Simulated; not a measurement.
# The crystal structure of Ga₂SbAs

Ga₂SbAs, tetragonal, space group P4̄m2 (No. 115), with a = 4.174 Å and c = 5.906 Å. Cell and atoms were relaxed with r²SCAN.

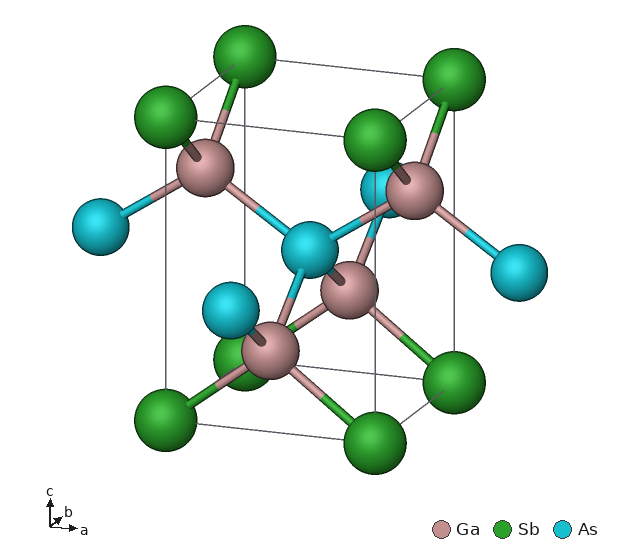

The frame is the conventional cell. Atoms beyond the cell are drawn where they complete the neighbours of those inside.

**By how many As or Sb atoms is Ga surrounded, and in which shape?** Two Sb and two As, at the corners of a tetrahedron, 2.50–2.62 Å away.

**And seen from As: to which atoms is it bound?** To four Ga.

This arrangement was built for the calculation; it isn't taken from a measured crystal.

Run time: 1.9 min on 4 threads of Intel Xeon at 2.50GHz (Skylake/Cascade Lake), shared host (cell relaxation, r2SCAN, Ga2SbAs, 4 atoms, k-mesh 8×8×6, cutoff 500 eV).
